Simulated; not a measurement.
# Atomic motion in the optical modes of TiTe₂

A single layer of TiTe₂ with a hexagonal cell, 3.6 Å from its lowest to its highest nuclei, a = 3.748 Å in the plane. Drawn are two of the zone-centre modes. The arrows give direction and relative size of each atom's displacement. Modes computed with PBE by linear response (a plane-wave cutoff of 420 eV and 12 × 12 × 1 k-points).

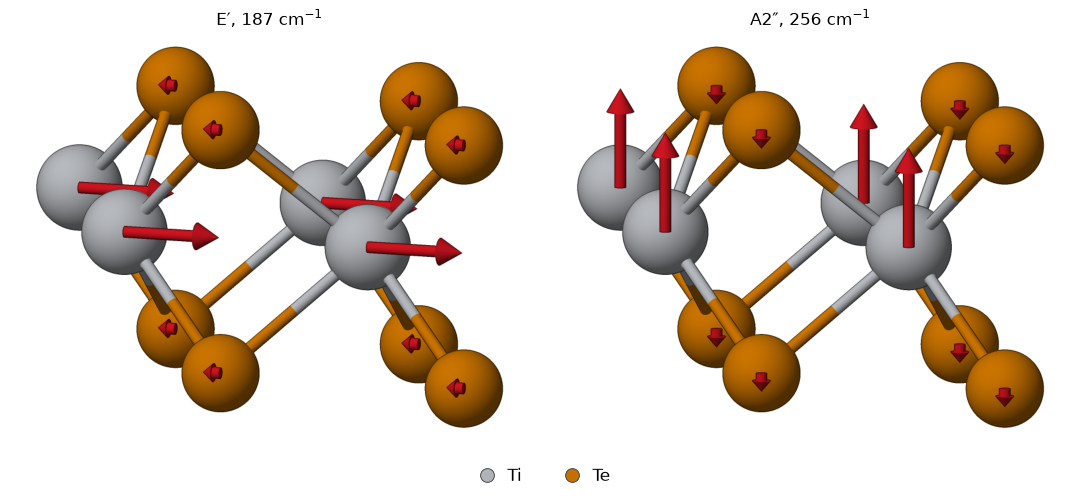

The E′ mode at 187 cm⁻¹ is twofold, so the motion can also point elsewhere; in it Ti has 84 % of the kinetic energy. The A2″ mode at 256 cm⁻¹: Ti has 84 % of the kinetic energy.

Measured cost: 93 s on 4 threads of Arm Neoverse V1, shared host (DFPT phonons, PBE, TiTe2, 3 atoms, k-mesh 12×12×1, cutoff 420 eV).
